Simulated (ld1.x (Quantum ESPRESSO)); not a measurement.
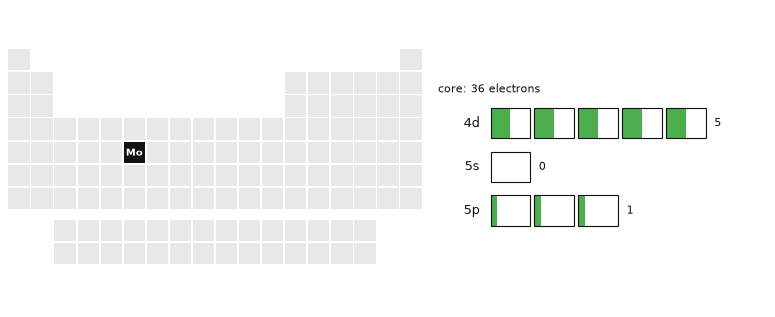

Figure 1. Left, the place of molybdenum in the periodic table; right, the valence shells of the reference configuration: a box for each of the 2l + 1 orbitals, shaded by the share of the shell that is filled, with the electron count at the right.

# Run report: Mo, pseudopotential generation (part 1 of 2)

System: molybdenum (Mo, Z = 42), core [Kr], reference valence 4d5 5s0 5p1, valence charge 6.
Method: ultrasoft potential, LDA (PZ), scalar-relativistic, made with ld1.x (Quantum ESPRESSO) 7.5.

## Input
```
 &input
   title='Mo', zed=42., rel=1, dft='PZ', iswitch=3,
   config='[Kr] 4d5 5s0 5p1',
   nld=3, rlderiv=3.55, eminld=-2.0, emaxld=5.0, deld=0.02
 /
 &inputp
   pseudotype=3, tm=.true., lloc=-1, rcloc=1.20,
   nlcc=.true., rcore=1.00,
   which_augfun='PSQ', rmatch_augfun_nc=.true.,
   file_pseudopw='Mo.UPF', file_wfcaegen='ae.wfc', file_wfcncgen='nc.wfc', file_beta='beta', file_chi='chi', file_wfcusgen='us.wfc'
 /
6
5S  1  0   0.00   0.00  2.82  2.98  0.0
5S  1  0   0.00   1.10  2.82  2.98  0.0
5P  2  1   1.00   0.00  2.50  3.25  0.0
5P  2  1   0.00   0.60  2.50  3.25  0.0
4D  3  2   5.00   0.00  1.25  1.55  0.0
4D  3  2   0.00   0.55  1.25  1.55  0.0
 &test
   configts(1)='4d5 5s0 5p1'
 /
```

## Input of the test run
```
 &input
   title='Mo', zed=42., rel=1, dft='PZ', iswitch=2,
   config='[Kr] 4d5 5s0 5p1'
 /
 &test
   file_pseudo='Mo.UPF', nconf=10,
   configts(1)='4d5 5s0 5p1',
   configts(2)='4d5 5s1 5p0',
   configts(3)='4d5 5s0 5p0',
   configts(4)='4d4 5s0 5p0',
   configts(5)='4d4 5s1 5p1',
   configts(6)='4d3 5s0 5p0',
   configts(7)='4d2 5s0 5p0',
   configts(8)='4d5 5s0.5 5p0',
   configts(9)='4d5 5s0 5p1', lsdts(9)=1,
   configts(10)='4d5 5s1 5p0', lsdts(10)=1
 /
```

Hardware: 1 CPU thread, shared host.

Launched with:
```bash
ld1.x < Mo.in > Mo.out
```

## Log
```
     Program LD1 v.7.5
     --------------------------- All-electron run ----------------------------

     Mo
     scalar relativistic calculation

     atomic number is 42.00
     dft =PZ   lsd =0 sic =0 latt =0  beta=0.20 tr2=1.0E-14
     Exchange-correlation= PZ
                           (   1   1   0   0   0   0   0)
     mesh =1229 r(mesh) = 100.71859 a.u. xmin = -7.00 dx = 0.01250
     1 Ry =  13.60569312 eV, c = 137.03599908

     n l     nl                  e(Ry)          e(Ha)          e(eV)
     1 0     1S 1( 2.00)     -1455.0197      -727.5098    -19796.5510
     2 0     2S 1( 2.00)      -205.6327      -102.8164     -2797.7755
     2 1     2P 1( 6.00)      -183.9814       -91.9907     -2503.1938
     3 0     3S 1( 2.00)       -35.0405       -17.5203      -476.7509
     3 1     3P 1( 6.00)       -27.9458       -13.9729      -380.2217
     4 0     4S 1( 2.00)        -4.8343        -2.4172       -65.7740
     4 1     4P 1( 6.00)        -2.9361        -1.4681       -39.9481
     3 2     3D 1(10.00)       -16.3632        -8.1816      -222.6326
     4 2     4D 1( 5.00)        -0.3821        -0.1911        -5.1993
     5 0     5S 1( 0.00)        -0.3851        -0.1926        -5.2396
     5 1     5P 1( 1.00)        -0.1393        -0.0697        -1.8958

     final scf error:  9.2E-15 reached in  33 iterations

     Etot =   -8088.597221 Ry,   -4044.298611 Ha, -110050.971589 eV

     Ekin =    8337.600694 Ry,    4168.800347 Ha,  113438.836424 eV
     Encl =  -19498.160260 Ry,   -9749.080130 Ha, -265285.984954 eV
     Eh   =    3310.280014 Ry,    1655.140007 Ha,   45038.654028 eV
     Exc  =    -238.317670 Ry,    -119.158835 Ha,   -3242.477087 eV

     normalization and overlap integrals

     s(1S/1S) =  1.000000  <r> =   0.0352  <r2> =    0.0017  r(max) =   0.0229
     s(2S/2S) =  1.000000  <r> =   0.1539  <r2> =    0.0279  r(max) =   0.1303
     s(2P/2P) =  1.000000  <r> =   0.1340  <r2> =    0.0219  r(max) =   0.1041
     s(3S/3S) =  1.000000  <r> =   0.4297  <r2> =    0.2116  r(max) =   0.3819
     s(3P/3P) =  1.000000  <r> =   0.4312  <r2> =    0.2165  r(max) =   0.3771
     s(4S/4S) =  1.000000  <r> =   1.1063  <r2> =    1.3895  r(max) =   0.9874
     s(4P/4P) =  1.000000  <r> =   1.2368  <r2> =    1.7586  r(max) =   1.0643
     s(3D/3D) =  1.000000  <r> =   0.4156  <r2> =    0.2078  r(max) =   0.3206
     s(4D/4D) =  1.000000  <r> =   1.9563  <r2> =    4.7938  r(max) =   1.3838
     s(5S/5S) =  1.000000  <r> =   3.4672  <r2> =   13.8134  r(max) =   2.8572
     s(5P/5P) =  1.000000  <r> =   4.9410  <r2> =   28.5601  r(max) =   3.9053

     ------------------------ End of All-electron run ------------------------

     --------------------- Generating US pseudopotential ---------------------

      Generating local potential from pseudized AE potential:
      Matching radius rcloc =   1.2000

      Local pseudo, rcloc= 1.206 Estimated cut-off energy=    17.03 Ry

      Computing core charge for nlcc:

       r > 1.01 : true rho core
       r < 1.01 : rho core = a sin(br)/r    a=  11.36  b=   2.14

      Integrated core pseudo-charge :  10.42
      Wfc-us  5S rcutus= 2.966  Estimated cut-off energy=     5.11 Ry
      Wfc-us  5S rcutus= 2.966  Estimated cut-off energy=     8.28 Ry
      Wfc-us  5P rcutus= 3.278  Estimated cut-off energy=     6.75 Ry
      Wfc-us  5P rcutus= 3.278  Estimated cut-off energy=     8.00 Ry
      Wfc-us  4D rcutus= 1.549  Estimated cut-off energy=    46.72 Ry
      Wfc-us  4D rcutus= 1.549  Estimated cut-off energy=    49.03 Ry

     Q pseudized with Bessel functions
     Expected ecutrho=     250.3280 due to l1=  2   l2=  2

     ------------------- End of pseudopotential generation -------------------

     --------------------------- All-electron run ----------------------------

     Mo
     scalar relativistic calculation

     atomic number is 42.00
     dft =PZ   lsd =0 sic =0 latt =0  beta=0.20 tr2=1.0E-14
     Exchange-correlation= PZ
                           (   1   1   0   0   0   0   0)
     mesh =1229 r(mesh) = 100.71859 a.u. xmin = -7.00 dx = 0.01250
     1 Ry =  13.60569312 eV, c = 137.03599908

     n l     nl                  e(Ry)          e(Ha)          e(eV)
     1 0     1S 1( 2.00)     -1455.0197      -727.5098    -19796.5510
     2 0     2S 1( 2.00)      -205.6327      -102.8164     -2797.7755
     2 1     2P 1( 6.00)      -183.9814       -91.9907     -2503.1938
     3 0     3S 1( 2.00)       -35.0405       -17.5203      -476.7509
     3 1     3P 1( 6.00)       -27.9458       -13.9729      -380.2217
     4 0     4S 1( 2.00)        -4.8343        -2.4172       -65.7740
     4 1     4P 1( 6.00)        -2.9361        -1.4681       -39.9481
     3 2     3D 1(10.00)       -16.3632        -8.1816      -222.6326
     4 2     4D 1( 5.00)        -0.3821        -0.1911        -5.1993
     5 0     5S 1( 0.00)        -0.3851        -0.1926        -5.2396
     5 1     5P 1( 1.00)        -0.1393        -0.0697        -1.8958

     final scf error:  9.2E-15 reached in  33 iterations

     Etot =   -8088.597221 Ry,   -4044.298611 Ha, -110050.971589 eV

     Ekin =    8337.600694 Ry,    4168.800347 Ha,  113438.836424 eV
     Encl =  -19498.160260 Ry,   -9749.080130 Ha, -265285.984954 eV
     Eh   =    3310.280014 Ry,    1655.140007 Ha,   45038.654028 eV
     Exc  =    -238.317670 Ry,    -119.158835 Ha,   -3242.477087 eV

     normalization and overlap integrals

     s(1S/1S) =  1.000000  <r> =   0.0352  <r2> =    0.0017  r(max) =   0.0229
     s(2S/2S) =  1.000000  <r> =   0.1539  <r2> =    0.0279  r(max) =   0.1303
     s(2P/2P) =  1.000000  <r> =   0.1340  <r2> =    0.0219  r(max) =   0.1041
     s(3S/3S) =  1.000000  <r> =   0.4297  <r2> =    0.2116  r(max) =   0.3819
     s(3P/3P) =  1.000000  <r> =   0.4312  <r2> =    0.2165  r(max) =   0.3771
     s(4S/4S) =  1.000000  <r> =   1.1063  <r2> =    1.3895  r(max) =   0.9874
     s(4P/4P) =  1.000000  <r> =   1.2368  <r2> =    1.7586  r(max) =   1.0643
     s(3D/3D) =  1.000000  <r> =   0.4156  <r2> =    0.2078  r(max) =   0.3206
     s(4D/4D) =  1.000000  <r> =   1.9563  <r2> =    4.7938  r(max) =   1.3838
     s(5S/5S) =  1.000000  <r> =   3.4672  <r2> =   13.8134  r(max) =   2.8572
     s(5P/5P) =  1.000000  <r> =   4.9410  <r2> =   28.5601  r(max) =   3.9053

     ------------------------ End of All-electron run ------------------------

     Computing logarithmic derivative in   3.55587
     Computing logarithmic derivative in   3.55587
     Computing the partial wave expansion
     R is outside the sphere for l=    0 j= 0.00
     R is outside the sphere for l=    0 j= 0.00
     R is outside the sphere for l=    1 j= 0.00
     R is outside the sphere for l=    1 j= 0.00
     R is outside the sphere for l=    2 j= 0.00
     R is outside the sphere for l=    2 j= 0.00

     ---------------------- Testing the pseudopotential ----------------------

     Mo
     scalar relativistic calculation

     atomic number is 42.00   valence charge is  6.00
     dft =PZ   lsd =0 sic =0 latt =0  beta=0.20 tr2=1.0E-14
     mesh =1229 r(mesh) = 100.71859 xmin = -7.00 dx = 0.01250

     n l     nl             e AE (Ry)        e PS (Ry)    De AE-PS (Ry)
     3 2     4D   1( 5.00)       -0.38214       -0.38214       -0.00000
     1 0     5S   1( 0.00)       -0.38510       -0.38510        0.00000
     2 1     5P   1( 1.00)       -0.13934       -0.13934        0.00000

     eps = 7.9E-15  iter =  3

     Etot =   -8088.597221 Ry,   -4044.298611 Ha, -110050.971589 eV
     Etotps =   -30.083414 Ry,     -15.041707 Ha,    -409.305702 eV

     Ekin =      18.559874 Ry,       9.279937 Ha,     252.519951 eV
     Encl =     -45.848151 Ry,     -22.924076 Ha,    -623.795874 eV
     Ehrt =      14.249030 Ry,       7.124515 Ha,     193.867930 eV
     Ecxc =     -20.128719 Ry,     -10.064359 Ha,    -273.865171 eV
     (Ecc =     -14.275542 Ry,      -7.137771 Ha,    -194.228638 eV)
     Epseu=       3.084552 Ry,       1.542276 Ha,      41.967462 eV

     ---------------------- End of pseudopotential test ----------------------
```

## Output of the test run (extracts)
```
     ---------------------- Testing the pseudopotential ----------------------

     Mo
     scalar relativistic calculation

     atomic number is 42.00   valence charge is  6.00
     dft =PZ   lsd =0 sic =0 latt =0  beta=0.20 tr2=1.0E-14
     mesh =1229 r(mesh) = 100.71859 xmin = -7.00 dx = 0.01250

     n l     nl             e AE (Ry)        e PS (Ry)    De AE-PS (Ry)
     3 2     4D   1( 5.00)       -0.38214       -0.38214       -0.00000
     1 0     5S   1( 0.00)       -0.38510       -0.38510        0.00000
     2 1     5P   1( 1.00)       -0.13934       -0.13934        0.00000

     eps = 7.9E-15  iter =  3

     Etot =   -8088.597221 Ry,   -4044.298611 Ha, -110050.971589 eV
     Etotps =   -30.083414 Ry,     -15.041707 Ha,    -409.305702 eV

     Ekin =      18.559874 Ry,       9.279937 Ha,     252.519951 eV
     Encl =     -45.848151 Ry,     -22.924076 Ha,    -623.795874 eV
     Ehrt =      14.249030 Ry,       7.124515 Ha,     193.867930 eV
     Ecxc =     -20.128719 Ry,     -10.064359 Ha,    -273.865171 eV
     (Ecc =     -14.275542 Ry,      -7.137771 Ha,    -194.228638 eV)
     Epseu=       3.084552 Ry,       1.542276 Ha,      41.967462 eV

     ---------------------- End of pseudopotential test ----------------------

     ---------------------- Testing the pseudopotential ----------------------

     Mo
     scalar relativistic calculation

     atomic number is 42.00   valence charge is  6.00
     dft =PZ   lsd =0 sic =0 latt =0  beta=0.20 tr2=1.0E-14
     mesh =1229 r(mesh) = 100.71859 xmin = -7.00 dx = 0.01250

     n l     nl             e AE (Ry)        e PS (Ry)    De AE-PS (Ry)
     3 2     4D   1( 5.00)       -0.28925       -0.28954        0.00028
     1 0     5S   1( 1.00)       -0.31821       -0.31774       -0.00047
     2 1     5P   1( 0.00)       -0.08560       -0.08563        0.00003

     eps = 9.7E-16  iter =  7

     Etot =   -8088.835692 Ry,   -4044.417846 Ha, -110054.216145 eV
     Etotps =   -30.321642 Ry,     -15.160821 Ha,    -412.546959 eV
     dEtot_ae =      -0.238471 Ry
     dEtot_ps =      -0.238228 Ry,   Delta E=      -0.000242 Ry

     Ekin =      18.103558 Ry,       9.051779 Ha,     246.311461 eV
     Encl =     -46.234636 Ry,     -23.117318 Ha,    -629.054272 eV
     Ehrt =      14.803611 Ry,       7.401805 Ha,     201.413383 eV
     Ecxc =     -20.211983 Ry,     -10.105992 Ha,    -274.998039 eV
     (Ecc =     -14.275542 Ry,      -7.137771 Ha,    -194.228638 eV)
     Epseu=       3.217808 Ry,       1.608904 Ha,      43.780509 eV

     ---------------------- End of pseudopotential test ----------------------

     ---------------------- Testing the pseudopotential ----------------------

     Mo
     scalar relativistic calculation

     atomic number is 42.00   valence charge is  6.00
     dft =PZ   lsd =0 sic =0 latt =0  beta=0.20 tr2=1.0E-14
     mesh =1229 r(mesh) = 100.71859 xmin = -7.00 dx = 0.01250

     n l     nl             e AE (Ry)        e PS (Ry)    De AE-PS (Ry)
     3 2     4D   1( 5.00)       -0.78364       -0.78329       -0.00034
     1 0     5S   1( 0.00)       -0.74605       -0.74627        0.00022
     2 1     5P   1( 0.00)       -0.44623       -0.44636        0.00012

     eps = 2.5E-15  iter =  7

     Etot =   -8088.307543 Ry,   -4044.153771 Ha, -110047.030311 eV
     Etotps =   -29.793630 Ry,     -14.896815 Ha,    -405.362983 eV
     dEtot_ae =       0.289679 Ry
     dEtot_ps =       0.289784 Ry,   Delta E=      -0.000106 Ry

     Ekin =      18.799208 Ry,       9.399604 Ha,     255.776258 eV
     Encl =     -43.422950 Ry,     -21.711475 Ha,    -590.799327 eV
     Ehrt =      12.022308 Ry,       6.011154 Ha,     163.571830 eV
     Ecxc =     -19.929141 Ry,      -9.964571 Ha,    -271.149779 eV
     (Ecc =     -14.275542 Ry,      -7.137771 Ha,    -194.228638 eV)
     Epseu=       2.736945 Ry,       1.368473 Ha,      37.238036 eV

     ---------------------- End of pseudopotential test ----------------------

     ---------------------- Testing the pseudopotential ----------------------

     Mo
     scalar relativistic calculation

     atomic number is 42.00   valence charge is  6.00
     dft =PZ   lsd =0 sic =0 latt =0  beta=0.20 tr2=1.0E-14
     mesh =1229 r(mesh) = 100.71859 xmin = -7.00 dx = 0.01250

     n l     nl             e AE (Ry)        e PS (Ry)    De AE-PS (Ry)
     3 2     4D   1( 4.00)       -1.54772       -1.56109        0.01337  !
     1 0     5S   1( 0.00)       -1.32339       -1.32481        0.00142
     2 1     5P   1( 0.00)       -0.94261       -0.94530        0.00270

     eps = 9.1E-17  iter =  7

     Etot =   -8087.153415 Ry,   -4043.576708 Ha, -110031.327610 eV
     Etotps =   -28.634478 Ry,     -14.317239 Ha,    -389.591917 eV
     dEtot_ae =       1.443806 Ry
     dEtot_ps =       1.448936 Ry,   Delta E=      -0.005131 Ry

     Ekin =      17.057572 Ry,       8.528786 Ha,     232.080093 eV
     Encl =     -37.554354 Ry,     -18.777177 Ha,    -510.953016 eV
     Ehrt =       8.410309 Ry,       4.205155 Ha,     114.428089 eV
     Ecxc =     -19.155832 Ry,      -9.577916 Ha,    -260.628376 eV
     (Ecc =     -14.275542 Ry,      -7.137771 Ha,    -194.228638 eV)
     Epseu=       2.607827 Ry,       1.303913 Ha,      35.481294 eV

     ---------------------- End of pseudopotential test ----------------------

     ---------------------- Testing the pseudopotential ----------------------

     Mo
     scalar relativistic calculation

     atomic number is 42.00   valence charge is  6.00
     dft =PZ   lsd =0 sic =0 latt =0  beta=0.20 tr2=1.0E-14
     mesh =1229 r(mesh) = 100.71859 xmin = -7.00 dx = 0.01250

     n l     nl             e AE (Ry)        e PS (Ry)    De AE-PS (Ry)
     3 2     4D   1( 4.00)       -0.51885       -0.52700        0.00815  !
     1 0     5S   1( 1.00)       -0.43704       -0.43629       -0.00076
     2 1     5P   1( 1.00)       -0.16366       -0.16389        0.00023

     eps = 8.7E-15  iter = 16

     Etot =   -8088.559369 Ry,   -4044.279684 Ha, -110050.456579 eV
     Etotps =   -30.041908 Ry,     -15.020954 Ha,    -408.740974 eV
     dEtot_ae =       0.037853 Ry
     dEtot_ps =       0.041507 Ry,   Delta E=      -0.003654 Ry

     Ekin =      16.523436 Ry,       8.261718 Ha,     224.812800 eV
     Encl =     -43.960545 Ry,     -21.980273 Ha,    -598.113686 eV
     Ehrt =      13.544861 Ry,       6.772430 Ha,     184.287220 eV
     Ecxc =     -19.812315 Ry,      -9.906157 Ha,    -269.560272 eV
     (Ecc =     -14.275542 Ry,      -7.137771 Ha,    -194.228638 eV)
     Epseu=       3.662655 Ry,       1.831328 Ha,      49.832964 eV

     ---------------------- End of pseudopotential test ----------------------

     ---------------------- Testing the pseudopotential ----------------------

     Mo
     scalar relativistic calculation

     atomic number is 42.00   valence charge is  6.00
     dft =PZ   lsd =0 sic =0 latt =0  beta=0.20 tr2=1.0E-14
     mesh =1229 r(mesh) = 100.71859 xmin = -7.00 dx = 0.01250

     n l     nl             e AE (Ry)        e PS (Ry)    De AE-PS (Ry)
     3 2     4D   1( 3.00)       -2.43358       -2.48105        0.04747  !
     1 0     5S   1( 0.00)       -1.97954       -1.98482        0.00528  !
     2 1     5P   1( 0.00)       -1.52382       -1.53990        0.01608  !

     eps = 9.2E-19  iter =  7

     Etot =   -8085.171789 Ry,   -4042.585894 Ha, -110004.366206 eV
     Etotps =   -26.624204 Ry,     -13.312102 Ha,    -362.240746 eV
     dEtot_ae =       3.425432 Ry
     dEtot_ps =       3.459210 Ry,   Delta E=      -0.033778 Ry

     Ekin =      14.281821 Ry,       7.140911 Ha,     194.314076 eV
     Encl =     -30.135456 Ry,     -15.067728 Ha,    -410.013771 eV
     Ehrt =       5.085362 Ry,       2.542681 Ha,      69.189873 eV
     Ecxc =     -18.166507 Ry,      -9.083253 Ha,    -247.167916 eV
     (Ecc =     -14.275542 Ry,      -7.137771 Ha,    -194.228638 eV)
     Epseu=       2.310576 Ry,       1.155288 Ha,      31.436993 eV

     ---------------------- End of pseudopotential test ----------------------

     ---------------------- Testing the pseudopotential ----------------------

     Mo
     scalar relativistic calculation

     atomic number is 42.00   valence charge is  6.00
     dft =PZ   lsd =0 sic =0 latt =0  beta=0.20 tr2=1.0E-14
     mesh =1229 r(mesh) = 100.71859 xmin = -7.00 dx = 0.01250

     n l     nl             e AE (Ry)        e PS (Ry)    De AE-PS (Ry)
     3 2     4D   1( 2.00)       -3.41688       -3.52071        0.10383  !
     1 0     5S   1( 0.00)       -2.70040       -2.70992        0.00951  !
     2 1     5P   1( 0.00)       -2.17501       -2.22176        0.04676  !

     eps = 3.6E-15  iter =  5

     Etot =   -8082.254145 Ry,   -4041.127072 Ha, -109964.669635 eV
     Etotps =   -23.632551 Ry,     -11.816275 Ha,    -321.537236 eV
     dEtot_ae =       6.343077 Ry
     dEtot_ps =       6.450863 Ry,   Delta E=      -0.107787 Ry

     Ekin =      10.482719 Ry,       5.241359 Ha,     142.624653 eV
     Encl =     -21.318786 Ry,     -10.659393 Ha,    -290.056862 eV
     Ehrt =       2.401379 Ry,       1.200689 Ha,      32.672424 eV
     Ecxc =     -17.000184 Ry,      -8.500092 Ha,    -231.299282 eV
     (Ecc =     -14.275542 Ry,      -7.137771 Ha,    -194.228638 eV)
     Epseu=       1.802321 Ry,       0.901161 Ha,      24.521831 eV

     ---------------------- End of pseudopotential test ----------------------
```

(Continued in part 2.) Outcome of the run: generated, with a ghost state.

Cost: the calculation behind this took 1.6 s on one thread (processor not recorded).
